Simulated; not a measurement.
# How bonds meet in amorphous HgS

Amorphous HgS at 7.50 g/cm³. 64 atoms were held at 2500 K as a melt, then quenched to 500 K at 20 K/ps, with the Stillinger–Weber potential of Zhou and co-workers (2013); the structure is a snapshot at 500 K. The density was set from the start.

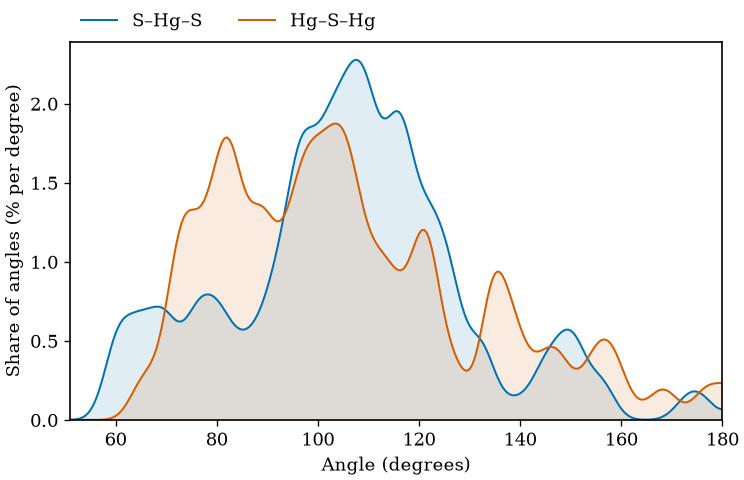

The S–Hg–S angles average 106.0° with a standard deviation of 23.3°; 18 of the 32 Hg atoms have four neighbours, 6 three, 6 five and 2 six, counted to 3.4 Å. The Hg–S–Hg angles average 106.3° with a standard deviation of 25.7°. The curves are smoothed by 2.5°.

Unless a measurement is named, the values are calculated.

The run (SCF, PBE, HgS, 64 atoms, k-mesh 1×1×1, cutoff 420 eV) took 17 s on 4 threads of Arm Neoverse V2, shared host.
